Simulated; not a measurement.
Single-point calculation, with input and output: Co

The run: single-point calculation of Co (P6₃/mmc, 4 atoms in the cell). Method and program: DFT, PBE, plane waves, PAW, spin-polarised.

Figures and captions count atoms from 1; the log counts them from 0 in places.

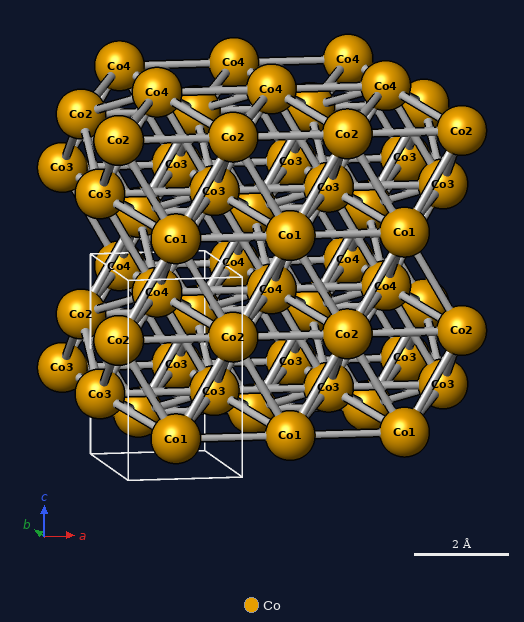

The input geometry (ball-and-stick view of the cell of the calculation, repeated 3 × 2 × 2, seen slightly off an axis; atoms are numbered from 1 in the order of the input).

Input:
```yaml
crystal:
  lattice:
    - [-1.2465198931, 2.1590357875, 0.0]
    - [0.0, 0.0, 4.0369295127]
    - [3.7395596793, 2.1590357875, 0.0]
  atoms:
    - { symbol: Co, position: [0.5, 0.25, 0.166666667], spin: 1.7 }
    - { symbol: Co, position: [0.0, 0.25, 0.666666667], spin: 1.7 }
    - { symbol: Co, position: [0.0, 0.75, 0.333333333], spin: 1.7 }
    - { symbol: Co, position: [0.5, 0.75, 0.833333333], spin: 1.7 }
magnetization:
  spin_polarized: true
kpoints:
  mp_grid: { grid: [15, 9, 9] }
scf:
  occupations: { method: fermi_dirac, width: 0.1 }
  convergence: { dr2_threshold: 1.0e-11 }
hamiltonian:
  xc: pbe
  pseudopotentials: { kind: paw }
output:
  forces: true
  stress: true
  eigenvalues: true
  write_density: true
  write_potential: true
  elf: true
  volumetric_format: npy
```

Command:
```bash
dft run input.yaml --threads 4 --pin off --max-ram 12288MiB --backend cpu --events-out ev --progress --plain --runs-dir out
```

What the program printed:
```
Engine: dft, aarch64-unknown-linux-gnu
Pseudopotentials: kind: paw
Pseudopotential: Co, paw, valence charge 17, recommended cutoff 420 eV (normal), Co.paw
Functional definition: PBE
  parameter kappa = 0.804
  parameter beta = 0.06672455060314922
  exchange = pbe_x(kappa = kappa, mu = beta*pi^2/3)
  correlation = pbe_c(beta = beta)
Crystal: 4 atoms, lattice volume = 43.458 Å³
Basis set: ecut = 420 eV, 831 PW (Γ), exchange–correlation on 36×54×60 points (8 copies of the dense FFT grid, shifted against one another)
Bands: 45, of which v1, the nominal top of the filled ones, is band 34 counted from 1 (33 counted from 0)
Symmetry: 16 space group operations
Space group: P63/mmc (ITA 194), of the structure as read, at distance tolerance 3.5e-5 Å
Magnetic group: BNS 194.263 (UNI 1493), of the structure as read, at distance tolerance 3.5e-5 Å
k-points: 200 of 1215
Non-local potential: Co, projectors of the file, l = 0: 3, l = 1: 2, l = 2: 3, l = 3: 1
PAW form: soft (Blöchl's): semilocal exchange-correlation on the pseudo side does not see the compensation charge
PAW one-centre angular grid: Co, 590 points (default); XC on 64 Gauss nodes
Initial density: superposition of atomic densities (chi_scale 0.1, normalization cell)
Starting moments: Σ|m| = 6.8 μB on 4 of 4 sites
Initial wavefunctions: pseudopotential atomic-orbital guess
Functional: x = pbe(κ = 0.804, μ = 0.2195149727645171), c = pbe(β = 0.06672455060314922)
SCF iter   1: F=—  HF=-20503.370731 eV  |F-HF|=—  |Δ(HF+E_count)|=         —  Δρ=1.07e-1 (↑2.65e-2 ↓1.07e-1)  dr2=4.47e0  dr2_m=6.60e-1  M=6.703 μB ∫|m|=6.972 μB  β_m=0.30  ethr=3.10e-3  ⟨swp⟩=5.6  Hψ=57187  notcnv=0  defer=216
Mixer restart at iter 1: flushing history
preconditioner: auto → Kerker (q_TF=auto, 2.940 Å⁻¹)  [metal: Δε(μ)=0.001 eV  Ē_g=8.189 eV  σ=0.100 eV  W_gap=0.00  n_scr=16 (ndim 8)  ℏωp=33.8 eV  f_vac=0.000  D(μ)=3.83/eV (n_scr^D=42)]
spin=Collinear: Kerker preconditioning applied to the charge; magnetization (m = ρ↑ − ρ↓) channel mixes plain (no charge-response kernel on spin).
SCF iter   2: F=—  HF=-20502.020006 eV  |F-HF|=—  |Δ(HF+E_count)|=    1.35e0  Δρ=5.20e-2 (↑2.67e-2 ↓5.20e-2)  dr2=3.08e-1  dr2_m=5.90e-1  M=6.814 μB ∫|m|=7.181 μB  β_m=0.39  ethr=3.10e-3  ⟨swp⟩=2.2  Hψ=30112  notcnv=0  defer=646
SCF iter   3: F=—  HF=-20503.360019 eV  |F-HF|=—  |Δ(HF+E_count)|=    1.34e0  Δρ=2.51e-2 (↑2.51e-2 ↓1.32e-2)  dr2=3.05e-2  dr2_m=1.39e-1  M=6.692 μB ∫|m|=7.173 μB  β_m=0.56  ethr=4.54e-4  ⟨swp⟩=2.6  Hψ=27336  notcnv=0  defer=646
SCF iter   4: F=—  HF=-20504.415797 eV  |F-HF|=—  |Δ(HF+E_count)|=    1.06e0  Δρ=1.72e-2 (↑1.72e-2 ↓7.49e-3)  dr2=1.48e-1  dr2_m=1.05e-2  M=6.543 μB ∫|m|=7.125 μB  β_m=0.78  ethr=4.48e-5  ⟨swp⟩=2.0  Hψ=35691  notcnv=0  defer=657
SCF iter   5: F=—  HF=-20504.664502 eV  |F-HF|=—  |Δ(HF+E_count)|=   2.49e-1  Δρ=3.70e-3 (↑3.70e-3 ↓1.53e-3)  dr2=4.85e-3  dr2_m=1.97e-3  M=6.449 μB ∫|m|=7.087 μB  β_m=0.89  ethr=4.48e-5  ⟨swp⟩=2.0  Hψ=36441  notcnv=0  defer=671
SCF iter   6: F=—  HF=-20504.667644 eV  |F-HF|=—  |Δ(HF+E_count)|=   3.14e-3  Δρ=1.12e-3 (↑1.12e-3 ↓6.10e-4)  dr2=5.99e-4  dr2_m=2.98e-5  M=6.438 μB ∫|m|=7.097 μB  β_m=0.94  ethr=7.13e-6  ⟨swp⟩=2.2  Hψ=30419  notcnv=0  defer=670
SCF iter   7: F=—  HF=-20504.667803 eV  |F-HF|=—  |Δ(HF+E_count)|=   1.59e-4  Δρ=1.36e-4 (↑1.02e-4 ↓1.36e-4)  dr2=1.04e-5  dr2_m=3.16e-6  M=6.440 μB ∫|m|=7.099 μB  β_m=0.97  ethr=8.81e-7  ⟨swp⟩=2.0  Hψ=24915  notcnv=0  defer=670
SCF iter   8: F=—  HF=-20504.667800 eV  |F-HF|=—  |Δ(HF+E_count)|=   3.51e-6  Δρ=4.52e-5 (↑4.52e-5 ↓1.94e-5)  dr2=8.72e-7  dr2_m=1.71e-7  M=6.440 μB ∫|m|=7.099 μB  β_m=0.99  ethr=1.52e-8  ⟨swp⟩=2.5  Hψ=27797  notcnv=0  defer=670
SCF iter   9: F=—  HF=-20504.667800 eV  |F-HF|=—  |Δ(HF+E_count)|=   2.36e-8  Δρ=1.17e-5 (↑1.17e-5 ↓7.25e-6)  dr2=7.82e-8  dr2_m=2.55e-9  M=6.440 μB ∫|m|=7.099 μB  β_m=0.99  ethr=1.28e-9  ⟨swp⟩=2.4  Hψ=26461  notcnv=0  defer=670
SCF iter  10: F=—  HF=-20504.667800 eV  |F-HF|=—  |Δ(HF+E_count)|=   1.13e-8  Δρ=3.10e-6 (↑3.10e-6 ↓1.73e-6)  dr2=5.25e-9  dr2_m=2.08e-10  M=6.440 μB ∫|m|=7.099 μB  β_m=0.91  ethr=1.15e-10  ⟨swp⟩=1.8  Hψ=24572  notcnv=0  defer=670
SCF iter  11: F=—  HF=-20504.667800 eV  |F-HF|=—  |Δ(HF+E_count)|=   1.58e-9  Δρ=7.58e-7 (↑6.44e-7 ↓7.58e-7)  dr2=4.97e-10  dr2_m=3.46e-12  M=6.440 μB ∫|m|=7.099 μB  β_m=0.86  ethr=7.73e-12  ⟨swp⟩=2.5  Hψ=33327  notcnv=0  defer=670
SCF iter  12: F=—  HF=-20504.667800 eV  |F-HF|=—  |Δ(HF+E_count)|=  1.09e-11  Δρ=1.58e-7 (↑1.11e-7 ↓1.58e-7)  dr2=1.67e-11  dr2_m=5.10e-13  M=6.440 μB ∫|m|=7.099 μB  β_m=0.93  ethr=1.00e-12  ⟨swp⟩=2.1  Hψ=23286  notcnv=0  defer=670
SCF iter  13: F=—  HF=-20504.667800 eV  |F-HF|=—  |Δ(HF+E_count)|=  3.64e-12  Δρ=1.78e-8 (↑1.51e-8 ↓1.78e-8)  dr2=2.22e-13  dr2_m=5.51e-15  M=6.440 μB ∫|m|=7.099 μB  β_m=0.93  ethr=1.00e-12  ⟨swp⟩=1.0  Hψ=18000  notcnv=0  defer=670
SCF iter  14: F=-20504.667800 eV  HF=-20504.667800 eV  |F-HF|=7.28e-12  |Δ(HF+E_count)|=  7.28e-12  Δρ=1.02e-8 (↑7.73e-9 ↓1.02e-8)  dr2=8.79e-14  dr2_m=1.78e-15  M=6.440 μB ∫|m|=7.099 μB  ethr=1.00e-12  ⟨swp⟩=7.5  Hψ=76642  notcnv=0
SCF 1 converged in 14 iterations: F = -20504.667800 eV  dr2 = 8.79e-14
  greatest PAW one-centre occupation: 1.001 electrons in one spin orbital (limit 2), on the Co atom at site 3 (counted from 0), in its partial waves of l = 1
```

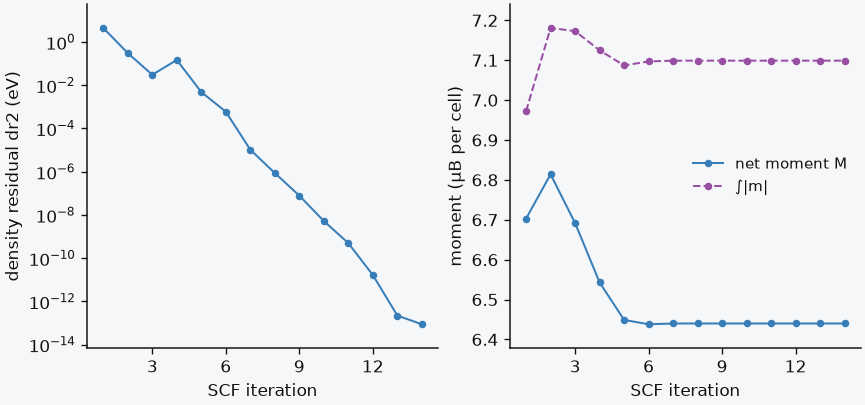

Convergence of the self-consistent field: density residual dr2 and magnetic moment against the SCF iteration. The residual comes down, with one marked jump up, by a factor of about 5, at step 4. The net moment goes from 6.7 to 6.4 μB per cell.

```
SCF converged after 14 iterations
Magnetization: 6.4403 μB (37.2201 up, 30.7799 down)
Absolute magnetization: 7.1014 μB (∫|ρ↑−ρ↓|, with the PAW one-centre terms)
Spin contamination: 0.1135 ħ² per cell (⟨S²⟩ above its minimum at these occupations)
Per-site moments (μB) at R_I (Å): [(1.6859041758483284, 1.0226297719467483), (1.6859041758483284, 1.022629771946748), (1.6859041758483284, 1.0226297719467483), (1.6859041758483289, 1.022629771946748)]
Free energy (F): -20504.667800 eV
Harris-Foulkes:  -20504.667800 eV  (|F-HF|=7.28e-12)
Internal energy: -20504.547239 eV  (E = F + TS)
E sigma→0 (E₀):  -20504.607520 eV
Entropy (-TS):   -0.120560 eV (-30.140 meV/atom)
Fermi energy:    18.667214 eV
--- Per-component energies (eV) ---
  E_band       = -977.497368
  E_kinetic    = 1814.402540
  E_local      = -11337.622094  (includes V_loc(G=0)·N_el)
  E_nonlocal   = 1816.530200
  E_hartree    = 4751.934741
  E_xc         = -635.991991
  E_vxc        = -820.707044  (∫ρ·V_xc dr)
  E_paw        = -6060.562521  (= ΣΔE_a)
  E_vpaw       = -1953.970742  (= ΣTr[D̂ρ^β])
  E_aug_tail   = 0.000328  (compensation charges beyond the density's cutoff)
  E_ewald      = -10853.238443
  E_smearing   = -0.120560  (= −TS)
  E_closure    = 0.000000  (closes the sum)
  Σ components = -20504.667800   (vs F -20504.667800, Δ=0.00e0)
--- Forces (eV/Å), atoms counted from 1 ---
  atom   1  Co     0.00062528     0.00036101    -0.00000000
  atom   2  Co     0.00062528     0.00036101    -0.00000000
  atom   3  Co    -0.00062528    -0.00036101    -0.00000000
  atom   4  Co    -0.00062528    -0.00036101    -0.00000000
  max |Σ_I F_I| component: 6.94e-18 eV/Å
--- Stress (GPa, compression-positive) ---
        0.100169      -0.024083      -0.000000
       -0.024083       0.127978      -0.000000
       -0.000000       0.000000       0.007243
  P = ⅓ Tr σ = 0.0785 GPa (0.785 kbar)
--- Band table (eV; the first three rows and the last of 400) ---
  k-point 0 ↑: bands = ["-77.3999", "-77.3461", "-77.3435", "-77.3277", "-40.7972", "-40.7539", "-40.7033", "-40.6556", "-40.5885", "-40.5492", "-40.5164", "-40.5163", "-40.5119", "-40.4699", "-40.4689", "-40.4689", "9.6489", "13.4869", "13.8836", "13.8841", "14.1751", "15.9052", "16.0399", "16.0658", "16.0663", "16.1039", "16.1271", "16.3794", "16.3799", "16.4691", "16.7306", "16.7310", "17.8362", "17.8367", "17.9772", "18.0608", "18.1272", "18.4731", "19.9329", "21.9279", "24.9336", "28.2284", "28.8624", "31.2834", "32.4744"]
  k-point 1 ↑: bands = ["-77.3985", "-77.3483", "-77.3428", "-77.3276", "-40.7940", "-40.7466", "-40.6965", "-40.6628", "-40.5864", "-40.5438", "-40.5234", "-40.5186", "-40.5105", "-40.4763", "-40.4712", "-40.4701", "9.7576", "13.5536", "13.7401", "13.9797", "14.2214", "15.9096", "15.9258", "15.9817", "16.1176", "16.1477", "16.1817", "16.3540", "16.4253", "16.4361", "16.6744", "16.6983", "17.3197", "17.8508", "17.9167", "18.0580", "18.0597", "19.1184", "19.2494", "22.8771", "24.9513", "27.5389", "28.4654", "32.0656", "33.1749"]
  k-point 2 ↑: bands = ["-77.3944", "-77.3540", "-77.3409", "-77.3280", "-40.7846", "-40.7257", "-40.6809", "-40.6768", "-40.5804", "-40.5437", "-40.5312", "-40.5252", "-40.5066", "-40.4973", "-40.4751", "-40.4735", "10.0790", "13.4211", "13.7398", "14.0933", "14.3605", "15.7146", "15.7385", "15.9862", "16.2074", "16.2483", "16.2673", "16.3326", "16.3604", "16.3782", "16.5576", "16.6093", "16.8585", "17.7413", "17.8745", "17.8866", "18.0488", "18.3450", "20.0959", "24.4490", "25.0091", "26.2634", "27.9146", "33.6209", "33.9950"]
  k-point 199 ↓: bands = ["-75.2752", "-75.2744", "-75.2716", "-75.2710", "-38.7812", "-38.7797", "-38.7698", "-38.7679", "-38.5565", "-38.5481", "-38.5414", "-38.5401", "-38.5357", "-38.5305", "-38.5257", "-38.5202", "14.5646", "14.6147", "14.7432", "14.7834", "16.2042", "16.2137", "16.3433", "16.3501", "18.1948", "18.3878", "18.5235", "18.6709", "18.6921", "18.8163", "19.1024", "19.1618", "19.9237", "19.9334", "19.9439", "19.9642", "20.3773", "20.6890", "21.1844", "21.3887", "26.8002", "26.9055", "26.9077", "27.2455", "35.6616"]
```

File rho_z.tsv:
```
# z_ang	rho[e/angstrom^3]	rho_spin[e/angstrom^3]
# format = dft-planar-average/11
# lattice	-1.246519893	2.159035787	0.000000000
# lattice	0.000000000	0.000000000	4.036929513
# lattice	3.739559679	2.159035787	0.000000000
# sites	4
# site	27	0.000000001	1.439357192	1.009232378
# site	27	2.493039787	1.439357192	1.009232378
# site	27	1.246519892	0.719678595	3.027697135
# site	27	2.493039785	2.878714383	3.027697135
0.000000	4.521399e-1	1.614659e-2
0.143936	5.356713e-1	2.513243e-2
0.287871	8.236844e-1	5.639923e-2
0.431807	1.378511e0	1.211385e-1
0.575743	2.078586e0	2.103736e-1
0.719679	2.475706e0	2.638696e-1
0.863614	2.291774e0	2.384649e-1
1.007550	1.925453e0	1.880120e-1
1.151486	1.925453e0	1.880120e-1
1.295421	2.291774e0	2.384649e-1
1.439357	2.475706e0	2.638696e-1
1.583293	2.078586e0	2.103736e-1
1.727229	1.378511e0	1.211385e-1
1.871164	8.236844e-1	5.639923e-2
2.015100	5.356713e-1	2.513243e-2
2.159036	4.521399e-1	1.614659e-2
2.302972	5.356713e-1	2.513243e-2
2.446907	8.236844e-1	5.639923e-2
2.590843	1.378511e0	1.211385e-1
2.734779	2.078586e0	2.103736e-1
2.878714	2.475706e0	2.638696e-1
3.022650	2.291774e0	2.384649e-1
3.166586	1.925453e0	1.880120e-1
3.310522	1.925453e0	1.880120e-1
3.454457	2.291774e0	2.384649e-1
3.598393	2.475706e0	2.638696e-1
3.742329	2.078586e0	2.103736e-1
3.886264	1.378511e0	1.211385e-1
4.030200	8.236844e-1	5.639923e-2
4.174136	5.356713e-1	2.513243e-2
```

File v_z.tsv:
```
# z_ang	v_es[eV]	v_tot_up[eV]	v_tot_dn[eV]
# format = dft-planar-average/11
# xc	pbe
# density_cutoff_ev	1680
# datasets	Co=:simpson_from_first_knot:soft
# lattice	-1.246519893	2.159035787	0.000000000
# lattice	0.000000000	0.000000000	4.036929513
# lattice	3.739559679	2.159035787	0.000000000
# sites	4
# site	27	0.000000001	1.439357192	1.009232378
# site	27	2.493039787	1.439357192	1.009232378
# site	27	1.246519892	0.719678595	3.027697135
# site	27	2.493039785	2.878714383	3.027697135
0.000000	1.387435e1	2.397491e0	2.336830e0
0.143936	1.319163e1	1.529080e0	1.447007e0
0.287871	1.145592e1	-7.256268e-1	-8.569887e-1
0.431807	9.365753e0	-3.500216e0	-3.599576e0
0.575743	7.262133e0	-6.304025e0	-6.293436e0
0.719679	5.161118e0	-9.021521e0	-8.906483e0
0.863614	3.349516e0	-1.125806e1	-1.107185e1
1.007550	2.289782e0	-1.251612e1	-1.230433e1
1.151486	2.289782e0	-1.251612e1	-1.230433e1
1.295421	3.349516e0	-1.125806e1	-1.107185e1
1.439357	5.161118e0	-9.021521e0	-8.906483e0
1.583293	7.262133e0	-6.304025e0	-6.293436e0
1.727229	9.365753e0	-3.500216e0	-3.599576e0
1.871164	1.145592e1	-7.256268e-1	-8.569887e-1
2.015100	1.319163e1	1.529080e0	1.447007e0
2.159036	1.387435e1	2.397491e0	2.336830e0
2.302972	1.319163e1	1.529080e0	1.447007e0
2.446907	1.145592e1	-7.256268e-1	-8.569887e-1
2.590843	9.365753e0	-3.500216e0	-3.599576e0
2.734779	7.262133e0	-6.304025e0	-6.293436e0
2.878714	5.161118e0	-9.021521e0	-8.906483e0
3.022650	3.349516e0	-1.125806e1	-1.107185e1
3.166586	2.289782e0	-1.251612e1	-1.230433e1
3.310522	2.289782e0	-1.251612e1	-1.230433e1
3.454457	3.349516e0	-1.125806e1	-1.107185e1
3.598393	5.161118e0	-9.021521e0	-8.906483e0
3.742329	7.262133e0	-6.304025e0	-6.293436e0
3.886264	9.365753e0	-3.500216e0	-3.599576e0
4.030200	1.145592e1	-7.256268e-1	-8.569887e-1
4.174136	1.319163e1	1.529080e0	1.447007e0
```

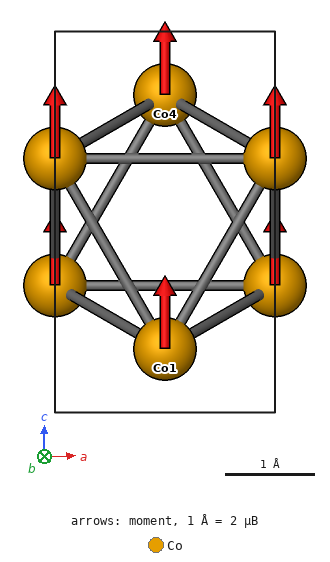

Magnetic moments of the sites as red arrows (ball-and-stick view of the cell of the calculation, along the b axis; atoms are numbered from 1 in the order of the input); small moments hardly show. The run is collinear, so the axis drawn is arbitrary. Site moments: all 4 Co atoms (1.69 μB). They are counted near the atoms and needn't add up to the moment of the cell.

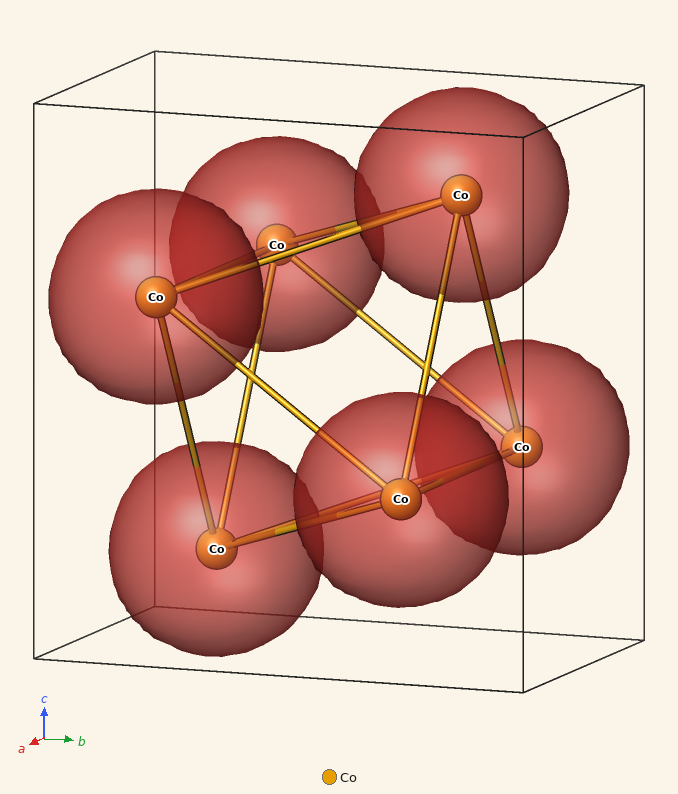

Isosurfaces of the spin density (up minus down) at +0.1 (red) and −0.1 e/Å³ (blue), seen slightly off an axis. Sticks mark near contacts. The outline is the calculation cell. The cell of the calculation (4 atoms) carries 6.4 μB net. Only one sign reaches the isovalue. Core electrons are frozen (PAW), so the fields are smoothed inside the atomic spheres.

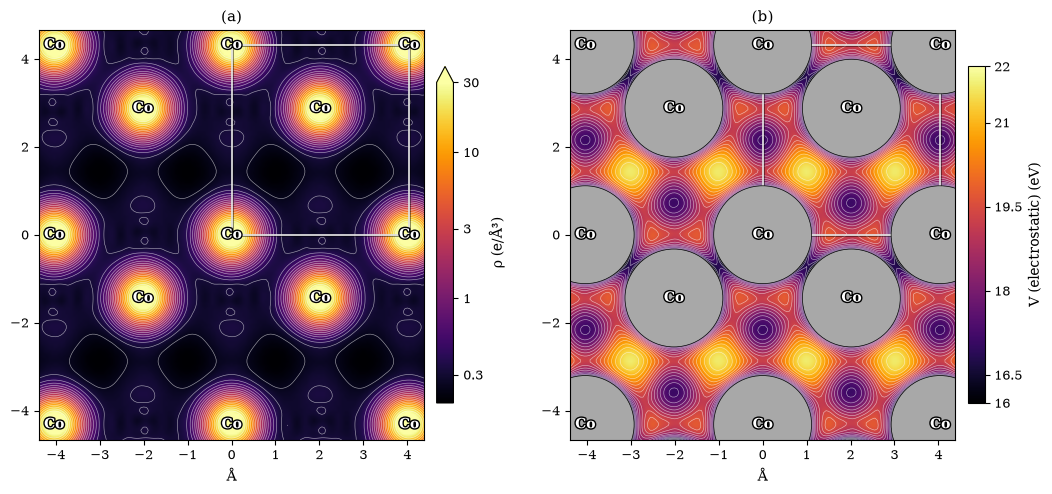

(a) valence charge density (pseudo); (b) electrostatic potential (local pseudopotential plus Hartree) felt by an electron on the (100) plane of the calculation cell. Grey discs, where drawn, cover atomic cores. Atoms in the plane: Co. Co–Co (2.48 Å): the density is about 0.34 e/Å³ at the midpoint. Away from the nuclei the density in this plane falls to 0.19 e/Å³ at its lowest. Outside the cores the potential energy rises away from the atoms and is highest about 1.7 Å from the nearest atoms; outside the discs it spans about 5 eV, and its zero is arbitrary.

Key numbers:

| quantity | value |
| --- | --- |
| outcome | converged |
| space group (tolerance 0.01 Å) | P6₃/mmc (194) |
| electrons treated | 68 |
| free energy | −20504.6678 eV |
| Fermi energy | 18.667 eV |
| net moment of the cell | 6.44 μB |
| integrated absolute moment | 7.10 μB |
| pressure | 0.08 GPa |
| largest force (length of the vector) | 0.001 eV/Å |
| hardware | 4 threads of Arm Neoverse V1, 24 GiB of memory available, shared host |
| wall time | 30 s (CPU time 1.7 min) |
| peak memory | 0.87 GiB |

Remarks:

Settings chosen away from the usual ones: scf.convergence.dr2_threshold = 1e-11.
